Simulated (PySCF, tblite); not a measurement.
**C₄H₅FGaN: geometry, infrared bands and NMR shifts**

Wanted: the infrared bands and NMR shifts of C₄H₅FGaN (`C#[C][Ga@H-]([F])[N+]#CC`), by calculation.

Programs: tblite 0.8.0 and PySCF 2.14.0, with density-fitted response routines of our own. Each step states its level of theory. These are calculated values for one molecule in the gas phase, unless marked as measured. Atoms count from 0, in the outputs and in this text.

## 1. The molecule as given

12 atoms, charge 0, multiplicity 1; geometry from: force field or distance geometry start.

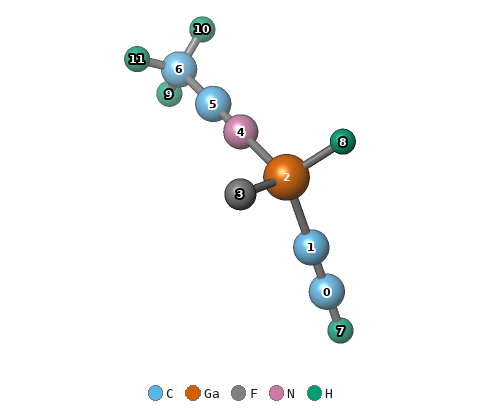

The starting geometry (carbon blue, gallium orange, fluorine grey, nitrogen pink, hydrogen teal), atoms numbered.

## 2. Geometry optimisation with GFN2-xTB

The job: settings as JSON, then the geometry in Å.

```
{"job": {"kind": "relax", "xc": "GFN2-xTB", "basis": "xTB"}, "charge": 0, "multiplicity": 1}
C      3.141500     0.151600     1.764300
C      2.507700     0.110000     0.728100
Ga     1.515300     0.055800    -0.932100
F      1.874900     1.503800    -1.937900
N     -0.346900     0.122600    -0.558200
C     -1.484100     0.152800    -0.326800
C     -2.913200     0.179000    -0.002700
H      3.692700     0.184400     2.681600
H      1.893000    -1.291000    -1.735000
H     -3.095400     0.387200     1.078200
H     -3.410100    -0.794100    -0.209000
H     -3.374200     1.001800    -0.576300
```

Command:

```
$ OMP_NUM_THREADS=1 python probes_run.py task.json out
```

This one command runs all jobs of the session in turn.

What it wrote:

```text
step      E/eV     max force
  0    -541.90257    2.559
  1    -542.01231    4.153
  2    -542.15473    2.052
  3    -542.19730    1.543
  4    -542.20709    2.020
  5    -542.23627    0.390
  6    -542.25066    0.408
  7    -542.26189    0.403
  8    -542.26769    0.196
  9    -542.27271    0.156
 10    -542.27711    0.228
 11    -542.27985    0.167
 12    -542.28141    0.131
 13    -542.28307    0.110
 14    -542.28549    0.233
 15    -542.28841    0.273
 16    -542.29114    0.182
 17    -542.29285    0.097
 18    -542.29378    0.080
 19    -542.29461    0.114
 20    -542.29555    0.153
 21    -542.29668    0.151
 22    -542.29785    0.110
 23    -542.29894    0.106
 24    -542.30004    0.108
 25    -542.30135    0.140
 26    -542.30297    0.136
 27    -542.30440    0.101
 28    -542.30523    0.086
 29    -542.30572    0.070
 30    -542.30631    0.072
 31    -542.30736    0.102
 32    -542.30895    0.147
 33    -542.31093    0.203
 34    -542.31308    0.207
 35    -542.31529    0.160
 36    -542.31716    0.101
 37    -542.31844    0.073
 38    -542.31923    0.071
 39    -542.31984    0.068
 40    -542.32055    0.067
 41    -542.32126    0.172
 42    -542.32234    0.127
 43    -542.32358    0.101
 44    -542.32480    0.112
 45    -542.32562    0.070
 46    -542.32678    0.092
 47    -542.32774    0.107
 48    -542.32870    0.094
 49    -542.32959    0.071
 50    -542.33061    0.140
 51    -542.33174    0.123
 52    -542.33301    0.163
 53    -542.33445    0.117
 54    -542.33612    0.138
 55    -542.33772    0.201
 56    -542.33954    0.304
 57    -542.34212    0.338
 58    -542.34530    0.255
 59    -542.34763    0.319
 60    -542.34921    0.260
 61    -542.35028    0.115
 62    -542.35068    0.063
 63    -542.35114    0.070
 64    -542.35145    0.102
 65    -542.35184    0.115
 66    -542.35213    0.086
 67    -542.35235    0.046
 68    -542.35257    0.049
 69    -542.35286    0.081
 70    -542.35325    0.117
 71    -542.35366    0.092
 72    -542.35398    0.092
 73    -542.35417    0.026
 74    -542.35426    0.027
 75    -542.35433    0.036
 76    -542.35443    0.028
 77    -542.35450    0.027
 78    -542.35458    0.040
 79    -542.35464    0.041
 80    -542.35468    0.029
 81    -542.35472    0.015
 82    -542.35475    0.019
 83    -542.35479    0.031
 84    -542.35482    0.032
 85    -542.35484    0.020
 86    -542.35485    0.013
 87    -542.35487    0.011
 88    -542.35489    0.021
 89    -542.35492    0.028
 90    -542.35495    0.027
 91    -542.35498    0.022
 92    -542.35501    0.021
 93    -542.35505    0.022
 94    -542.35507    0.016
 95    -542.35509    0.008
```

Step by step: (not every step is listed)

| step | energy from step 0 (eV) | largest force (eV/Å) |
| --- | --- | --- |
| 0 | 0.0000 | 2.5587 |
| 1 | -0.1097 | 4.1530 |
| 2 | -0.2522 | 2.0524 |
| 3 | -0.2947 | 1.5427 |
| 4 | -0.3045 | 2.0204 |
| 5 | -0.3337 | 0.3897 |
| 6 | -0.3481 | 0.4085 |
| 7 | -0.3593 | 0.4031 |
| 8 | -0.3651 | 0.1957 |
| 16 | -0.3886 | 0.1819 |
| 24 | -0.3975 | 0.1076 |
| 32 | -0.4064 | 0.1466 |
| 40 | -0.4180 | 0.0670 |
| 48 | -0.4261 | 0.0937 |
| 56 | -0.4370 | 0.3044 |
| 64 | -0.4489 | 0.1019 |
| 72 | -0.4514 | 0.0916 |
| 80 | -0.4521 | 0.0292 |
| 88 | -0.4523 | 0.0208 |
| 90 | -0.4524 | 0.0270 |
| 91 | -0.4524 | 0.0222 |
| 92 | -0.4524 | 0.0209 |
| 93 | -0.4525 | 0.0216 |
| 94 | -0.4525 | 0.0158 |
| 95 | -0.4525 | 0.0081 |

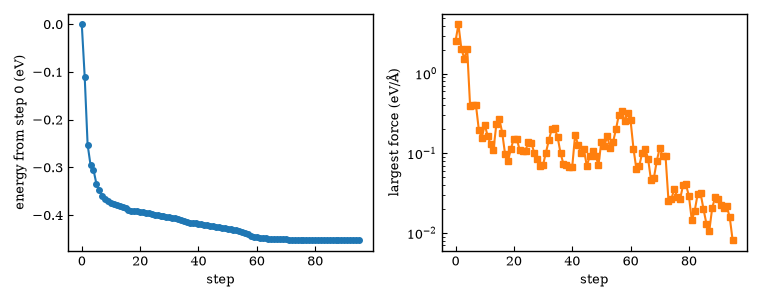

Energy and largest force along the relaxation.

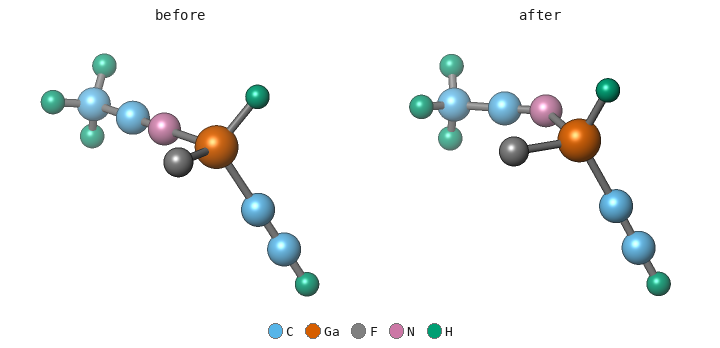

Before and after, at one scale.

Close pairs (by a distance rule), those that changed most:

```csv
bond,before (Å),after (Å),change (Å)
Ga2–N4,1.901,2.115,+0.215
Ga2–H8,1.613,1.524,-0.089
C5–C6,1.466,1.422,-0.044
Ga2–F3,1.799,1.759,-0.040
C6–H9,1.116,1.090,-0.026
C6–H10,1.112,1.090,-0.022
C1–Ga2,1.935,1.951,+0.016
C0–H7,1.071,1.055,-0.015
```

The end geometry stands in the next job.

## 3. Infrared spectrum with GFN2-xTB

The job: settings as JSON, then the geometry in Å.

```
{"job": {"kind": "ir", "xc": "GFN2-xTB", "basis": "xTB"}, "charge": 0, "multiplicity": 1}
C      3.096162     0.253290     1.788059
C      2.488846     0.110553     0.754745
Ga     1.576435    -0.048059    -0.962815
F      0.942901     1.464651    -1.599887
N     -0.350831    -0.658301    -0.340678
C     -1.405227    -0.224028    -0.213199
C     -2.720800     0.291784    -0.056377
H      3.619560     0.361086     2.698190
H      1.916210    -1.074727    -2.036552
H     -2.872000     0.600281     0.978065
H     -3.454937    -0.468311    -0.323408
H     -2.835120     1.155814    -0.712171
```

What it wrote:

```text
mode    cm-1     km/mol
  1      22.2      4.74
  2      29.7      1.16
  3      52.1      9.41
  4      84.5      0.89
  5     105.5      7.08
  6     141.7      6.94
  7     198.3      4.02
  8     215.0     57.30
  9     226.5     38.78
 10     370.4      4.15
 11     381.4      7.12
 12     432.8     57.37
 13     456.3    125.40
 14     468.4    115.67
 15     546.4    119.68
 16     675.1     34.24
 17     676.9     40.54
 18     981.2     23.56
 19     986.1     21.42
 20    1013.6      7.84
 21    1353.2     51.98
 22    1385.9     19.32
 23    1387.8     22.69
 24    1816.1    325.24
 25    2148.5     26.05
 26    2373.7    383.23
 27    3009.1      2.83
 28    3014.7      0.41
 29    3015.8      1.47
 30    3316.5      3.28
```

The strongest bands and the atoms that carry them (share of the mass-weighted mode):

| cm⁻¹ | km/mol | atoms |
| --- | --- | --- |
| 215 | 57.3 | Ga2 27 %, N4 25 %, C1 21 %, C5 14 % |
| 433 | 57.4 | F3 41 %, C0 20 %, C1 18 %, Ga2 17 % |
| 456 | 125.4 | H8 91 % |
| 468 | 115.7 | F3 36 %, Ga2 32 %, C0 16 %, C1 14 % |
| 546 | 119.7 | H8 92 % |
| 1353 | 52.0 | H11 27 %, C6 25 %, H9 24 %, H10 23 % |
| 1816 | 325.2 | H8 99 % |
| 2374 | 383.2 | C5 61 %, N4 38 % |

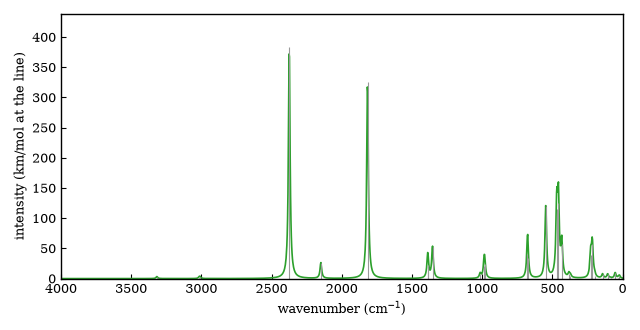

The infrared spectrum from these modes, unscaled. Lines are broadened to a width of 14 cm⁻¹ (Lorentzian).

## 4. Nuclear shieldings: PBE0/pcSseg-1

Settings changed since step 3:

```diff
@@ -1,2 +1,2 @@
-{"job": {"kind": "ir", "xc": "GFN2-xTB", "basis": "xTB"}, "charge": 0, "multiplicity": 1}
+{"job": {"kind": "nmr", "xc": "PBE0", "basis": "pcSseg-1"}, "charge": 0, "multiplicity": 1}
 C      3.096162     0.253290     1.788059
```

With the program's defaults for keys left out, this is: GIAO PBE0/pcSseg-1 NMR shielding, non-relativistic, gas phase.

What it wrote:

```text
coarse grid: 50920 points
cycle   1  E = -2233.8388845280  dE =  1.410e-01  |g| = 1.220e+00  |ddm| = 3.404e+00
cycle   2  E = -2233.5397608358  dE =  2.991e-01  |g| = 1.841e+00  |ddm| = 1.832e+00
cycle   3  E = -2234.0021662386  dE = -4.624e-01  |g| = 3.157e-01  |ddm| = 1.239e+00
cycle   4  E = -2234.0176010316  dE = -1.543e-02  |g| = 1.226e-01  |ddm| = 2.351e-01
cycle   5  E = -2234.0196533561  dE = -2.052e-03  |g| = 6.619e-02  |ddm| = 9.870e-02
cycle   6  E = -2234.0204745570  dE = -8.212e-04  |g| = 5.858e-03  |ddm| = 3.767e-02
cycle   7  E = -2234.0204764795  dE = -1.922e-06  |g| = 3.858e-03  |ddm| = 6.123e-03
cycle   8  E = -2234.0204797236  dE = -3.244e-06  |g| = 1.500e-03  |ddm| = 3.131e-03
final grid: 107584 points
cycle   9  E = -2234.0204832761  dE =  1.951e-06  |g| = 3.188e-03  |ddm| = 3.104e-03
cycle  10  E = -2234.0204729140  dE =  1.036e-05  |g| = 7.135e-03  |ddm| = 6.398e-03
cycle  11  E = -2234.0204858055  dE = -1.289e-05  |g| = 3.239e-04  |ddm| = 4.457e-03
cycle  12  E = -2234.0204858232  dE = -1.772e-08  |g| = 9.102e-05  |ddm| = 2.195e-04
cycle  13  E = -2234.0204858249  dE = -1.680e-09  |g| = 1.204e-05  |ddm| = 5.254e-05
cycle  14  E = -2234.0204858249  dE = -2.365e-11  |g| = 4.580e-06  |ddm| = 9.625e-06
converged SCF energy = -2234.0204858249

GIAO shielding tensors (ppm)
atom      isotropic    diamagn.    paramagn.     s11        s22        s33       span
  0 C       89.332     260.932    -171.601     -0.434      3.012    265.417    265.852
  1 C       90.062     263.853    -173.792    -10.897     -7.949    289.031    299.928
  2 Ga    1542.922    2636.720   -1093.798   1334.495   1556.343   1737.929    403.434
  3 F      361.493     477.908    -116.415    262.881    384.917    436.681    173.800
  4 N       16.265     339.967    -323.703   -137.868   -133.883    320.544    458.412
  5 C       54.611     269.765    -215.154    -60.272    -51.760    275.866    336.139
  6 C      186.132     250.365     -64.232    176.929    178.580    202.888     25.959
  7 H       30.284      33.421      -3.137     24.716     24.870     41.267     16.552
  8 H       27.540      27.507       0.033     21.104     21.931     39.584     18.480
  9 H       29.329      28.390       0.939     24.348     27.302     36.337     11.989
 10 H       29.438      25.766       3.672     24.489     26.876     36.948     12.459
 11 H       29.164      27.781       1.383     24.088     27.725     35.680     11.592
```

It took 38 s on 1 thread of Arm Neoverse N1, shared host; peak memory 0.71 GiB.

Shifts follow as δ = σ(reference) − σ, with reference shieldings (ppm) from runs at the same level and on the same kind of geometry: 1H TMS 31.72, 13C TMS 186.9, 19F CFCl3 170.9, 15N NH3 267.7. The references are single molecules in the gas phase, so shifts against H2O, NH3, PH3, H3PO4 or CFCl3 are not on the usual liquid scales and can be off by tens of ppm. Atoms listed in one row are averaged.

```csv
atoms,environment,σ (ppm),δ (ppm)
C5,nitrilium-type carbon,54.6,132.3
C0,terminal alkyne carbon,89.3,97.6
C1,alkyne carbon,90.1,96.9
C6,methyl carbon α to a nitrile,186.1,0.8
H8,"hydrogen on a Ga bonded to C, F, N",27.54,4.18
"H9, H10, H11",hydrogen on a methyl carbon α to a nitrile,29.31,2.41
H7,hydrogen on a terminal alkyne carbon,30.28,1.43
Ga2,"Ga bonded to C, F, N, H",1543,–
F3,fluorine bonded to Ga,361.5,-190.5
N4,donor nitrogen of a Lewis adduct,16.3,251.5
```

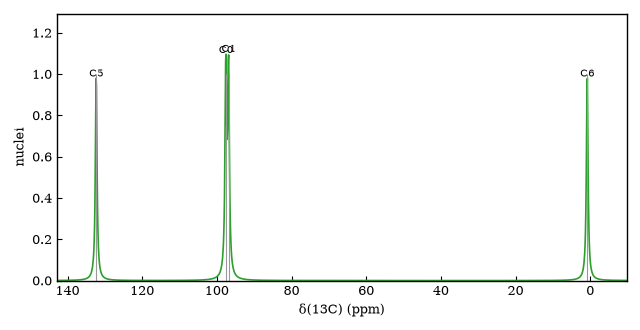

13C lines at the computed shifts, without couplings. Lines are broadened to a width of 0.53 ppm (Lorentzian).

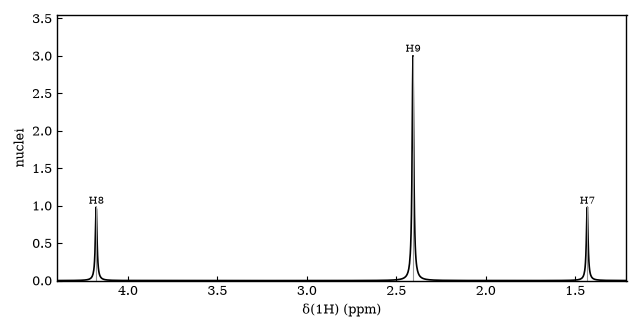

1H lines at the computed shifts, without couplings. Lines are broadened to a width of 0.01 ppm (Lorentzian).

Charges from the same density, by scheme (e):

| atoms | Mulliken | IAO | Hirshfeld | ESP fit |
| --- | --- | --- | --- | --- |
| C0 | -0.24 | -0.22 | -0.12 | -0.31 |
| C1 | -0.25 | -0.32 | -0.21 | -0.34 |
| Ga2 | 1.02 | 0.84 | 0.43 | 0.92 |
| F3 | -0.53 | -0.58 | -0.35 | -0.48 |
| N4 | -0.48 | -0.18 | -0.11 | -0.45 |
| C5 | 0.24 | 0.28 | 0.19 | 0.57 |
| C6 | -0.20 | -0.46 | -0.06 | -0.59 |

ESP fit charges:

| atom | value (e) |
| --- | --- |
| C0 | -0.31 |
| C1 | -0.34 |
| Ga2 | 0.92 |
| F3 | -0.48 |
| N4 | -0.45 |
| C5 | 0.57 |
| C6 | -0.59 |
| H7 | 0.28 |
| H8 | -0.26 |
| H9 | 0.22 |
| H10 | 0.22 |
| H11 | 0.23 |

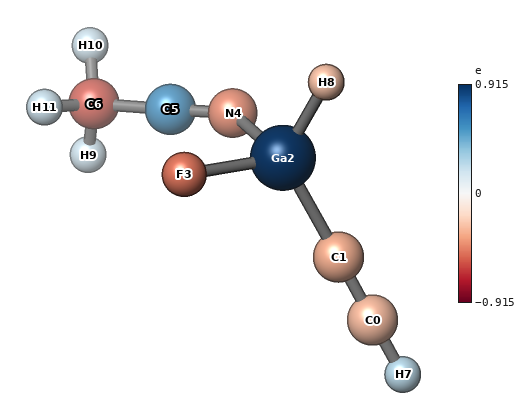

ESP fit charges, as colours on the atoms.

Mayer bond orders: C0–C1 2.65, C1–Ga2 0.72, Ga2–F3 0.78, Ga2–N4 0.23, N4–C5 2.75, C5–C6 1.08.

## 5. Outcome

| quantity | value |
| --- | --- |
| strongest single infrared mode (GFN2-xTB) | 2374 cm⁻¹, 383 km/mol |
| zero-point energy (GFN2-xTB) | 44.2 kcal/mol |
| 13C shifts against TMS (PBE0/pcSseg-1) | 132.3, 97.6, 96.9, 0.8 ppm |
| 1H shifts against TMS (PBE0/pcSseg-1, means over atoms taken as alike) | 4.18, 2.41, 1.43 ppm |
| 19F shifts against CFCl3 (PBE0/pcSseg-1) | -190.5 ppm |
| 15N shifts against NH3 (PBE0/pcSseg-1) | 251.5 ppm |
| shieldings of Ga (PBE0/pcSseg-1) | Ga2 1542.9 ppm |

In words: The optimisation took 95 steps and gained 0.453 eV; among the close pairs (by a distance rule), Ga2–N4 changed most, from 1.901 to 2.115 Å. All 30 modes are real, so the xTB geometry is a minimum. The strongest single mode, at 2374 cm⁻¹, moves mainly C5 and N4. GFN2-xTB is a fitted tight-binding method: band positions and strengths are rough. Its intensities can rank the bands wrongly. At PBE0/pcSseg-1: The widest tensor belongs to N4: span 458 ppm, with a paramagnetic part of -324 ppm. Spin-orbit coupling is left out, which matters for shieldings and couplings at and beside the heavy atoms.
